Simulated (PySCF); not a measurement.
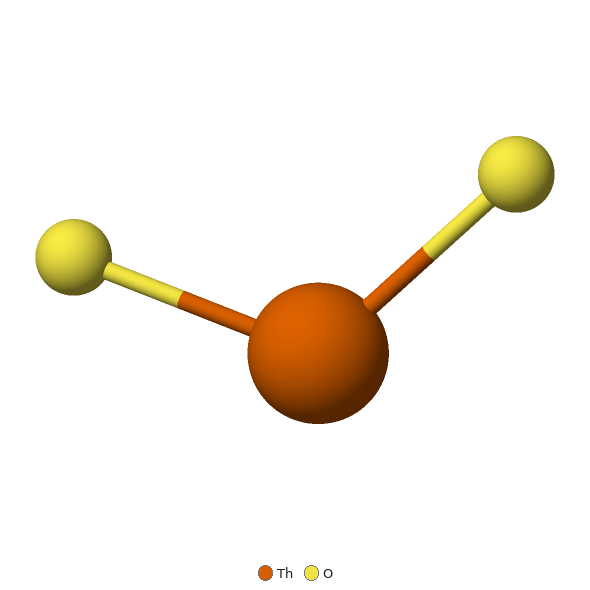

The species is neutral and a spin singlet. The computed structure is the end point of a PBE0/RSC97/def2-SVP with core potentials optimisation. Level of theory: RKS-based PBE0, Th Stuttgart RSC 1997 with ECP60, O def2-SVP; scalar-relativistic core potentials; density fitting (PySCF 2.14.0).

What is the mean static polarisability?

42.3 bohr³.

Give the dipole moment at this level.

6.79 D.

What is the harmonic zero-point energy?

10.7 kJ/mol.

Give the ideal-gas entropy at 298 K (rigid rotor, harmonic) at this level.

285.3 J/(mol K).

The search tried a few shapes and spins; others may lie lower.

Cost: the PySCF run behind this (3 atoms in its input) took 23 s (wall time) on 4 threads (processor not recorded).
